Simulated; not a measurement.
# Work function of Cs/Au(100)

A slab of Cs/Au(100) between vacuum on both sides (PBE, 5 × 5 k-points in the plane). The curve is the electrostatic potential energy of an electron, averaged over planes parallel to the surface; zero is the Fermi level.

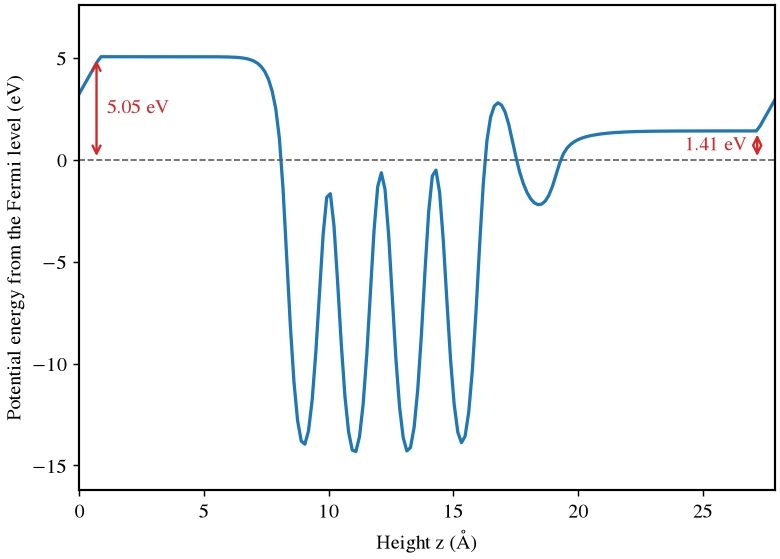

Away from the slab the potential is flat, and its height above the Fermi level is the work function: 1.41 eV on the upper face and 5.05 eV on the lower one. The difference of 3.64 eV is the step that the slab's dipole makes between its two sides. The kink at the cell's edge is the counter-step of the dipole correction. There is one Cs atom to 33.3 Å² of surface. Cs sits on the upper face alone, at bridge sites; whether it would rather sit elsewhere isn't told here. The lower face is bare. Near the atoms the curve depends on how their cores are smoothed; only its flat parts count here. With so few layers the work function can still change by about a tenth of an eV as the slab grows.

Values given without a source come from calculations.

Cost of the run (relaxation of atoms and DOS, PBE, CsAu16, 17 atoms, k-mesh 5×5×1, cutoff 420 eV): 7.6 min of wall time on 4 threads of Arm Neoverse V1, shared host.
